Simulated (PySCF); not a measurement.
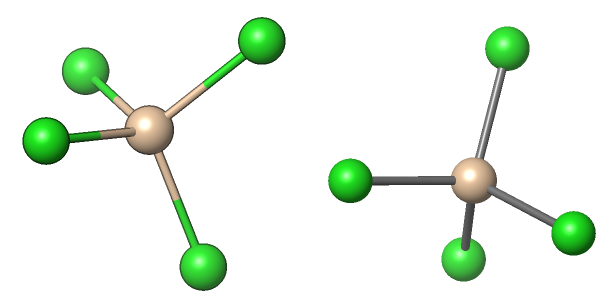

Two views of one molecule. Colours: silicon light orange, chlorine green.

The computed structure is the end point of a B3LYP/def2-SVP optimisation.

Which formula does it have?

Answer. SiCl₄, 5 atoms: 1 silicon and 4 chlorine.

Give a SMILES string for it.

Answer. Cl[Si](Cl)(Cl)Cl

What is the point group of this geometry?

Answer. Td.

How many bonds of each kind are drawn?

Answer. 4 Cl–Si.

How many atoms are distinct by symmetry?

Answer. 2: 1 Si, 4 Cl.

Cost: the calculation behind this (5 atoms in its input) took 8.3 s of wall time on 4 threads (processor not recorded).
